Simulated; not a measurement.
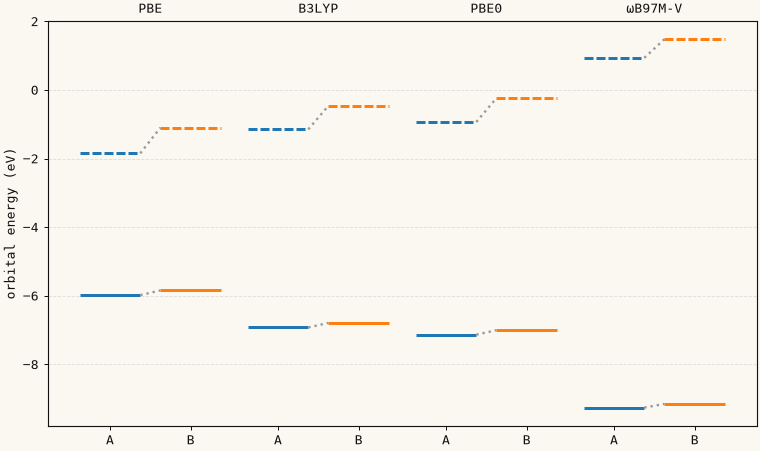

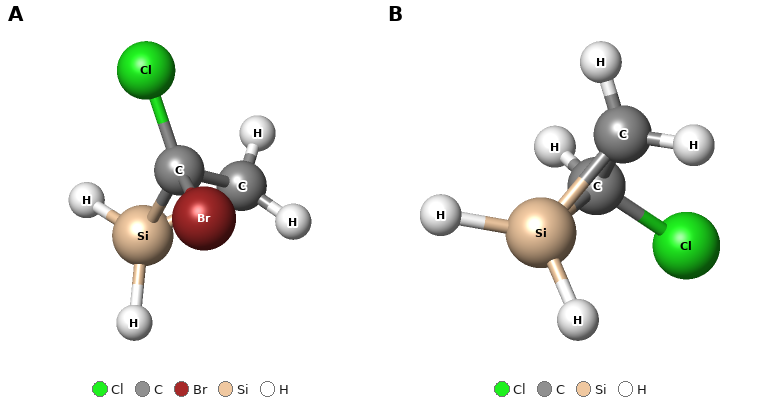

One change: A, C₂H₄BrClSi (SMILES Cl[C@]1(Br)C[SiH2]1), becomes B, C₂H₅ClSi (SMILES Cl[C@@H]1C[SiH2]1). Br on C is replaced by H. HOMO (solid) and LUMO (dashed) computed in def2-TZVPP at PBE0-D4/def2-TZVP geometries, both minima by their frequencies, gas phase. Empty levels above zero depend strongly on the basis.

> What does the change do to HOMO and LUMO?

PBE: the HOMO rises by 0.14 eV, the LUMO rises by 0.75 eV, and the separation goes from 4.13 to 4.75 eV. B3LYP: the HOMO rises by 0.13 eV, the LUMO rises by 0.69 eV, and the separation goes from 5.77 to 6.33 eV. PBE0: the HOMO rises by 0.13 eV, the LUMO rises by 0.70 eV, and the separation goes from 6.20 to 6.77 eV. ωB97M-V: the HOMO rises by 0.11 eV, the LUMO rises by 0.54 eV, and the separation goes from 10.20 to 10.63 eV.

> Do the functionals agree on the effect?

They agree on the direction for both levels; the HOMO shift lies between 0.11 and 0.14 eV and the LUMO shift between 0.54 and 0.75 eV, while the separations themselves differ by up to 6.1 eV between functionals.
